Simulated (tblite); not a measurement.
# Geometry relaxation, with input and output: C9H29ClO2Si5 (part 1 of 3)

- system: C9H29ClO2Si5, SMILES CO[Si@H]([SiH3])C[Si@H](Cl)C[Si](C)(C)C[Si](C)(C)OC
- method: GFN2-xTB geometry optimisation, gas phase (tblite 0.8.0)

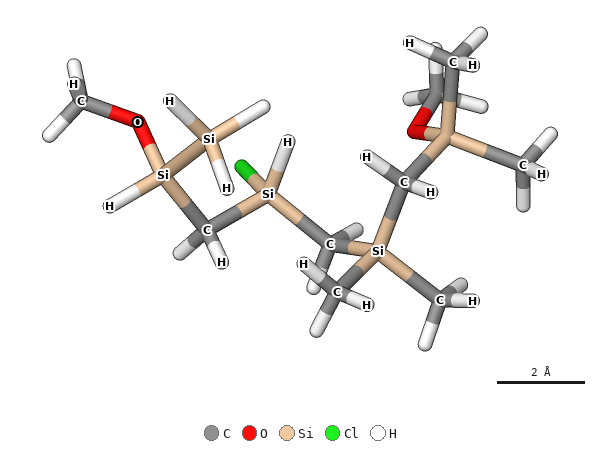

**Figure 1.** The starting structure (stick view, seen at a tilt).

Input file:
```
{"job": {"xc": "GFN2-xTB", "basis": "xTB", "kind": "relax"}, "charge": 0, "multiplicity": 1}
C     -5.330200     2.556700    -1.302800
O     -4.070100     1.942100    -1.230000
Si    -3.916900     0.470000    -0.432900
Si    -3.339100     0.781100     1.797300
C     -2.806500    -0.738100    -1.266700
Si    -1.135200     0.011900    -1.522900
Cl    -1.141600     1.067400    -3.294000
C      0.205000    -1.265700    -1.666900
Si     0.809200    -1.863500     0.006700
C      2.220900    -3.076800    -0.302300
C     -0.557700    -2.886000     0.852100
C      1.318200    -0.540400     1.227100
Si     2.696800     0.569700     0.595700
C      4.365100    -0.301600     0.727200
C      2.758000     2.077000     1.741500
O      2.401200     1.059900    -0.974800
C      3.264100     2.006800    -1.602800
H     -6.046900     1.934400    -1.865200
H     -5.221100     3.510400    -1.830300
H     -5.733300     2.782200    -0.299700
H     -5.282900    -0.136000    -0.420300
H     -3.298000    -0.550400     2.479700
H     -1.982700     1.394400     1.935100
H     -4.343100     1.629800     2.492800
H     -2.740200    -1.645800    -0.673400
H     -3.237400    -1.035800    -2.234000
H     -0.795300     0.999000    -0.458700
H      1.048700    -0.870300    -2.229600
H     -0.170500    -2.127500    -2.244600
H      2.709600    -3.351000     0.642700
H      1.848900    -3.983600    -0.780300
H      2.969100    -2.633700    -0.970700
H     -0.136800    -3.423500     1.706800
H     -0.970900    -3.614200     0.161900
H     -1.354000    -2.234800     1.214800
H      0.458500     0.087600     1.477600
H      1.649700    -1.010300     2.152100
H      4.480600    -0.740300     1.720300
H      5.180800     0.403600     0.578000
H      4.454400    -1.086600    -0.012400
H      1.826300     2.628300     1.684600
H      3.597500     2.722000     1.474200
H      2.912800     1.747300     2.770500
H      3.231200     2.968700    -1.092100
H      2.908600     2.159600    -2.626300
H      4.291300     1.638700    -1.655700
```

The first line tells a small driver script what to run in tblite; the rest is the geometry in Å.

Hardware: 1 CPU thread, shared host.

Launched with:
```bash
OMP_NUM_THREADS=1 python <driver script> task.json out
```

The program's output:
```
step      E/eV     max force
  0   -1509.01071    2.033
  1   -1509.17185    0.735
  2   -1509.23141    0.437
  3   -1509.26368    0.439
  4   -1509.29538    0.430
  5   -1509.32920    0.410
  6   -1509.36207    0.372
  7   -1509.38869    0.317
  8   -1509.40920    0.289
  9   -1509.42473    0.240
 10   -1509.43498    0.211
 11   -1509.44242    0.224
 12   -1509.45092    0.213
 13   -1509.46167    0.268
 14   -1509.47296    0.259
 15   -1509.48180    0.174
 16   -1509.48758    0.136
 17   -1509.49179    0.157
 18   -1509.49577    0.131
 19   -1509.49950    0.121
 20   -1509.50287    0.094
 21   -1509.50623    0.143
 22   -1509.50979    0.161
 23   -1509.51341    0.141
 24   -1509.51695    0.124
 25   -1509.52006    0.095
 26   -1509.52246    0.126
 27   -1509.52428    0.104
 28   -1509.52579    0.085
 29   -1509.52732    0.096
 30   -1509.52919    0.138
 31   -1509.53133    0.134
 32   -1509.53334    0.109
 33   -1509.53507    0.102
 34   -1509.53681    0.086
 35   -1509.53877    0.112
 36   -1509.54091    0.118
 37   -1509.54300    0.085
 38   -1509.54470    0.063
 39   -1509.54603    0.083
 40   -1509.54742    0.079
 41   -1509.54903    0.084
 42   -1509.55066    0.084
 43   -1509.55212    0.064
 44   -1509.55337    0.072
 45   -1509.55462    0.066
 46   -1509.55613    0.095
 47   -1509.55786    0.087
 48   -1509.55958    0.064
 49   -1509.56119    0.085
 50   -1509.56278    0.104
 51   -1509.56440    0.100
 52   -1509.56601    0.081
 53   -1509.56742    0.054
 54   -1509.56837    0.063
 55   -1509.56923    0.082
 56   -1509.57043    0.099
 57   -1509.57144    0.078
 58   -1509.57221    0.042
 59   -1509.57284    0.053
 60   -1509.57355    0.073
 61   -1509.57425    0.077
 62   -1509.57480    0.042
 63   -1509.57518    0.033
 64   -1509.57518    0.033
 65   -1509.57536    0.031
 66   -1509.57598    0.030
 67   -1509.57614    0.029
 68   -1509.57658    0.026
 69   -1509.57683    0.027
 70   -1509.57716    0.036
 71   -1509.57746    0.034
 72   -1509.57776    0.025
 73   -1509.57804    0.026
 74   -1509.57839    0.039
 75   -1509.57881    0.045
 76   -1509.57924    0.042
 77   -1509.57958    0.029
 78   -1509.57988    0.039
 79   -1509.58022    0.050
 80   -1509.58059    0.046
 81   -1509.58091    0.029
 82   -1509.58117    0.027
 83   -1509.58144    0.032
 84   -1509.58180    0.043
 85   -1509.58223    0.039
 86   -1509.58262    0.041
 87   -1509.58299    0.036
 88   -1509.58339    0.044
 89   -1509.58388    0.053
 90   -1509.58440    0.042
 91   -1509.58489    0.044
 92   -1509.58538    0.039
 93   -1509.58597    0.059
 94   -1509.58665    0.061
 95   -1509.58728    0.042
 96   -1509.58781    0.038
 97   -1509.58831    0.043
 98   -1509.58887    0.050
 99   -1509.58948    0.047
100   -1509.59001    0.049
101   -1509.59044    0.048
102   -1509.59089    0.045
103   -1509.59141    0.049
104   -1509.59197    0.042
105   -1509.59244    0.036
106   -1509.59281    0.049
107   -1509.59315    0.050
108   -1509.59358    0.039
109   -1509.59432    0.039
110   -1509.59473    0.041
111   -1509.59535    0.045
112   -1509.59594    0.053
113   -1509.59675    0.051
114   -1509.59756    0.058
115   -1509.59835    0.065
116   -1509.59904    0.055
117   -1509.59970    0.050
118   -1509.60032    0.051
119   -1509.60088    0.067
120   -1509.60154    0.061
121   -1509.60225    0.051
122   -1509.60322    0.063
123   -1509.60369    0.070
124   -1509.60439    0.046
125   -1509.60484    0.042
126   -1509.60538    0.048
127   -1509.60592    0.075
128   -1509.60646    0.076
129   -1509.60688    0.060
130   -1509.60731    0.045
131   -1509.60782    0.049
132   -1509.60838    0.067
133   -1509.60889    0.058
134   -1509.60928    0.032
135   -1509.60961    0.037
136   -1509.60996    0.053
137   -1509.61033    0.054
138   -1509.61069    0.040
139   -1509.61101    0.038
140   -1509.61135    0.048
141   -1509.61175    0.072
142   -1509.61224    0.076
143   -1509.61279    0.058
144   -1509.61335    0.050
145   -1509.61393    0.046
146   -1509.61448    0.057
147   -1509.61500    0.045
148   -1509.61540    0.035
149   -1509.61577    0.037
150   -1509.61614    0.038
151   -1509.61646    0.043
152   -1509.61670    0.033
153   -1509.61691    0.029
154   -1509.61711    0.036
155   -1509.61731    0.030
156   -1509.61746    0.023
157   -1509.61757    0.024
158   -1509.61767    0.022
159   -1509.61781    0.027
160   -1509.61798    0.030
161   -1509.61816    0.024
162   -1509.61831    0.020
163   -1509.61844    0.017
164   -1509.61856    0.019
165   -1509.61865    0.017
166   -1509.61871    0.014
167   -1509.61876    0.016
168   -1509.61883    0.022
169   -1509.61896    0.028
170   -1509.61916    0.030
171   -1509.61939    0.030
172   -1509.61959    0.026
173   -1509.61974    0.023
174   -1509.61989    0.021
175   -1509.62002    0.020
176   -1509.62013    0.017
177   -1509.62022    0.018
178   -1509.62032    0.017
179   -1509.62047    0.027
180   -1509.62067    0.037
181   -1509.62085    0.035
182   -1509.62098    0.022
183   -1509.62108    0.017
184   -1509.62120    0.021
185   -1509.62136    0.035
186   -1509.62154    0.038
187   -1509.62172    0.029
188   -1509.62189    0.024
189   -1509.62206    0.023
190   -1509.62222    0.024
191   -1509.62236    0.018
192   -1509.62248    0.020
193   -1509.62261    0.021
194   -1509.62276    0.033
195   -1509.62293    0.034
196   -1509.62313    0.028
197   -1509.62333    0.032
198   -1509.62353    0.034
199   -1509.62374    0.032
200   -1509.62387    0.016
201   -1509.62394    0.014
202   -1509.62400    0.016
203   -1509.62407    0.025
204   -1509.62415    0.024
205   -1509.62423    0.018
206   -1509.62431    0.018
207   -1509.62440    0.019
208   -1509.62449    0.022
209   -1509.62458    0.014
210   -1509.62464    0.012
211   -1509.62470    0.012
212   -1509.62477    0.019
213   -1509.62485    0.019
214   -1509.62493    0.016
215   -1509.62501    0.014
216   -1509.62507    0.013
217   -1509.62512    0.015
218   -1509.62517    0.012
219   -1509.62521    0.010
220   -1509.62527    0.015
221   -1509.62536    0.022
222   -1509.62545    0.026
223   -1509.62553    0.018
224   -1509.62558    0.014
225   -1509.62563    0.016
226   -1509.62567    0.014
227   -1509.62571    0.013
228   -1509.62575    0.011
229   -1509.62578    0.012
230   -1509.62581    0.016
231   -1509.62584    0.014
232   -1509.62587    0.012
233   -1509.62590    0.013
234   -1509.62593    0.010
235   -1509.62595    0.012
236   -1509.62598    0.008
237   -1509.62599    0.007
238   -1509.62601    0.008
239   -1509.62602    0.009
240   -1509.62604    0.009
241   -1509.62606    0.012
242   -1509.62609    0.012
243   -1509.62611    0.009
244   -1509.62614    0.009
245   -1509.62616    0.007
246   -1509.62617    0.008
247   -1509.62619    0.007
248   -1509.62621    0.009
249   -1509.62623    0.011
250   -1509.62626    0.010
251   -1509.62629    0.009
252   -1509.62631    0.008
253   -1509.62633    0.008
254   -1509.62635    0.010
255   -1509.62637    0.011
256   -1509.62639    0.009
257   -1509.62642    0.009
258   -1509.62645    0.008
259   -1509.62648    0.009
260   -1509.62651    0.009
261   -1509.62652    0.007
262   -1509.62654    0.006
263   -1509.62655    0.009
264   -1509.62657    0.010
265   -1509.62658    0.008
266   -1509.62661    0.008
267   -1509.62663    0.006
268   -1509.62664    0.007
269   -1509.62666    0.006
270   -1509.62667    0.006
271   -1509.62668    0.005
272   -1509.62669    0.007
273   -1509.62671    0.008
274   -1509.62673    0.007
275   -1509.62674    0.008
276   -1509.62676    0.007
277   -1509.62677    0.005
278   -1509.62678    0.006
279   -1509.62680    0.006
280   -1509.62681    0.006
281   -1509.62682    0.007
282   -1509.62684    0.009
283   -1509.62687    0.009
284   -1509.62689    0.008
285   -1509.62691    0.007
286   -1509.62692    0.006
287   -1509.62693    0.008
288   -1509.62694    0.008
289   -1509.62695    0.006
290   -1509.62696    0.004
291   -1509.62697    0.005
292   -1509.62698    0.005
293   -1509.62699    0.006
294   -1509.62700    0.006
295   -1509.62701    0.006
296   -1509.62702    0.005
297   -1509.62703    0.005
298   -1509.62704    0.007
299   -1509.62705    0.009
300   -1509.62706    0.007
301   -1509.62707    0.007
302   -1509.62708    0.005
303   -1509.62708    0.005
304   -1509.62709    0.004
305   -1509.62710    0.005
306   -1509.62710    0.006
307   -1509.62711    0.006
308   -1509.62712    0.005
309   -1509.62713    0.005
310   -1509.62714    0.005
311   -1509.62715    0.005
312   -1509.62716    0.005
313   -1509.62717    0.005
314   -1509.62718    0.008
315   -1509.62719    0.008
316   -1509.62720    0.006
317   -1509.62720    0.005
318   -1509.62721    0.006
319   -1509.62722    0.008
320   -1509.62723    0.007
321   -1509.62723    0.006
322   -1509.62724    0.004
323   -1509.62724    0.004
324   -1509.62724    0.004
325   -1509.62725    0.004
326   -1509.62725    0.006
327   -1509.62726    0.005
328   -1509.62726    0.004
329   -1509.62727    0.004
```

Trajectory as extended XYZ (Å, eV, eV/Å), 12 frames, from step=0 to step=329:
```
46
Properties=species:S:1:pos:R:3:forces:R:3 step=0 energy=-1509.01071
C    -5.3302    2.5567   -1.3028   -0.0630   0.2980  -0.1060
O    -4.0701    1.9421   -1.2300   -0.2610  -1.0490   0.4580
Si   -3.9169    0.4700   -0.4329   -1.2960   1.3290   0.8300
Si   -3.3391    0.7811    1.7973    0.1670  -0.0490  -0.1510
C    -2.8065   -0.7381   -1.2667   -0.2810  -0.8940  -0.9080
Si   -1.1352    0.0119   -1.5229    0.8310   1.4270  -0.4250
Cl   -1.1416    1.0674   -3.2940   -0.0540  -0.1700   0.3680
C     0.2050   -1.2657   -1.6669    0.1770  -0.5900  -0.6550
Si    0.8092   -1.8635    0.0067   -0.2770  -0.6110   0.1910
C     2.2209   -3.0768   -0.3023    0.5850  -0.1720  -0.0510
C    -0.5577   -2.8860    0.8521    0.0350   0.0680   0.2150
C     1.3182   -0.5404    1.2271   -0.2270   0.3920   0.1230
Si    2.6968    0.5697    0.5957   -0.1800   0.4260  -0.5980
C     4.3651   -0.3016    0.7272    0.2710  -0.0500   0.2090
C     2.7580    2.0770    1.7415    0.3150  -0.0310   0.1910
O     2.4012    1.0599   -0.9748    0.6370   0.2250   0.4200
C     3.2641    2.0068   -1.6028   -0.5250  -0.3690  -0.2150
H    -6.0469    1.9344   -1.8652    0.2180   0.1650   0.3150
H    -5.2211    3.5104   -1.8303    0.1200  -0.1430   0.0020
H    -5.7333    2.7822   -0.2997    0.1140  -0.2530  -0.3060
H    -5.2829   -0.1360   -0.4203    0.1070   0.0340  -0.1590
H    -3.2980   -0.5504    2.4797    0.0010   0.4940  -0.0990
H    -1.9827    1.3944    1.9351   -0.4420  -0.1550   0.1590
H    -4.3431    1.6298    2.4928    0.3280  -0.1980  -0.0040
H    -2.7402   -1.6458   -0.6734   -0.0410   0.0810   0.0520
H    -3.2374   -1.0358   -2.2340    0.1640   0.0180   0.2070
H    -0.7953    0.9990   -0.4587   -0.1220  -0.2190  -0.3480
H     1.0487   -0.8703   -2.2296   -0.0660   0.0410   0.0580
H    -0.1705   -2.1275   -2.2446    0.1760   0.2610   0.1830
H     2.7096   -3.3510    0.6427   -0.1020   0.0170  -0.4750
H     1.8489   -3.9836   -0.7803    0.1660   0.0860   0.1310
H     2.9691   -2.6337   -0.9707   -0.1580  -0.2580   0.2750
H    -0.1368   -3.4235    1.7068   -0.2490   0.0890  -0.2070
H    -0.9709   -3.6142    0.1619   -0.1020  -0.0020   0.1360
H    -1.3540   -2.2348    1.2148    0.0450  -0.2510  -0.0200
H     0.4585    0.0876    1.4776    0.1370  -0.2050   0.0130
H     1.6497   -1.0103    2.1521   -0.0230   0.1150  -0.0760
H     4.4806   -0.7403    1.7203    0.0950   0.0200  -0.2680
H     5.1808    0.4036    0.5780    0.0290  -0.1310   0.0240
H     4.4544   -1.0866   -0.0124    0.1170  -0.0880   0.0230
H     1.8263    2.6283    1.6846    0.1110   0.1740   0.0920
H     3.5975    2.7220    1.4742   -0.2780   0.0690   0.1350
H     2.9128    1.7473    2.7705   -0.0910   0.2340  -0.1400
H     3.2312    2.9687   -1.0921    0.0590  -0.0790   0.1260
H     2.9086    2.1596   -2.6263   -0.0870  -0.1150   0.1140
H     4.2913    1.6387   -1.6557   -0.0810   0.0150   0.1630
46
Properties=species:S:1:pos:R:3:forces:R:3 step=29 energy=-1509.52732
C    -5.3097    2.5924   -1.3208   -0.0080  -0.0040   0.0130
O    -4.2513    1.6940   -1.2267    0.0510  -0.0100  -0.0310
Si   -4.0846    0.3416   -0.3356    0.0310   0.0120   0.0120
Si   -3.3919    0.7648    1.8242    0.0070   0.0080   0.0330
C    -2.7993   -0.6624   -1.3066    0.0000  -0.0370  -0.0200
Si   -1.0913    0.1268   -1.5936    0.0020  -0.0450   0.0280
Cl   -1.1262    1.0981   -3.3708   -0.0090   0.0500  -0.0810
C     0.2165   -1.2434   -1.6890    0.0300  -0.0370  -0.0040
Si    0.8048   -1.9481   -0.0155    0.0140   0.0460   0.0180
C     2.2597   -3.1506   -0.3236   -0.0060   0.0130  -0.0030
C    -0.5978   -2.9170    0.8548    0.0090   0.0090  -0.0070
C     1.3173   -0.5453    1.1703    0.0200   0.0060   0.0140
Si    2.7565    0.5980    0.6935   -0.0140  -0.0200  -0.0110
C     4.4475   -0.2931    0.7760   -0.0190   0.0200   0.0040
C     2.7991    2.1442    1.8209    0.0190  -0.0290  -0.0060
O     2.4346    1.0559   -0.8474   -0.0360  -0.0450  -0.0020
C     3.1682    1.9553   -1.6284   -0.0410  -0.0330  -0.0070
H    -6.1398    2.1352   -1.8631   -0.0460   0.0110  -0.0080
H    -4.9697    3.4730   -1.8669    0.0390  -0.0160  -0.0100
H    -5.6661    2.8992   -0.3352    0.0150   0.0040   0.0560
H    -5.3534   -0.4185   -0.3629   -0.0580  -0.0130  -0.0130
H    -3.2840   -0.4714    2.6111    0.0190  -0.0010  -0.0230
H    -2.0690    1.4026    1.9026   -0.0340   0.0010   0.0320
H    -4.2916    1.6184    2.6188    0.0200   0.0210  -0.0400
H    -2.6675   -1.5961   -0.7629    0.0260   0.0010  -0.0200
H    -3.2200   -0.9338   -2.2760    0.0060  -0.0010   0.0180
H    -0.7544    1.1505   -0.6060   -0.0120   0.0140   0.0230
H     1.0928   -0.8498   -2.2000   -0.0030   0.0170   0.0110
H    -0.1567   -2.0594   -2.3091    0.0020   0.0080  -0.0030
H     2.7566   -3.4086    0.6069    0.0000  -0.0010  -0.0190
H     1.9310   -4.0766   -0.7864   -0.0290   0.0090   0.0120
H     3.0003   -2.7074   -0.9813   -0.0010   0.0080   0.0120
H    -0.2172   -3.4604    1.7142    0.0090   0.0020  -0.0050
H    -1.0617   -3.6441    0.1958    0.0010   0.0050  -0.0200
H    -1.3762   -2.2501    1.2138    0.0010   0.0080  -0.0070
H     0.4348    0.0647    1.3575    0.0460  -0.0130   0.0170
H     1.5783   -0.9930    2.1279   -0.0140   0.0260   0.0100
H     4.6093   -0.7760    1.7344   -0.0060   0.0160  -0.0240
H     5.2735    0.3959    0.6154   -0.0170   0.0000   0.0240
H     4.5120   -1.0588    0.0080   -0.0010   0.0070   0.0330
H     1.8748    2.7090    1.7246    0.0300  -0.0080   0.0100
H     3.6178    2.8057    1.5480   -0.0120   0.0100   0.0200
H     2.9217    1.8935    2.8693   -0.0050  -0.0100  -0.0070
H     3.1710    2.9511   -1.1791   -0.0040  -0.0130   0.0030
H     2.6956    2.0064   -2.6087   -0.0190   0.0080  -0.0290
H     4.2018    1.6200   -1.7430   -0.0060   0.0000   0.0000
```

Timing: the GFN2-xTB geometry optimisation behind this (46 atoms in its input) took 13 s (wall time) on one thread of Arm Neoverse V1. The machine was shared, so the time is rough.
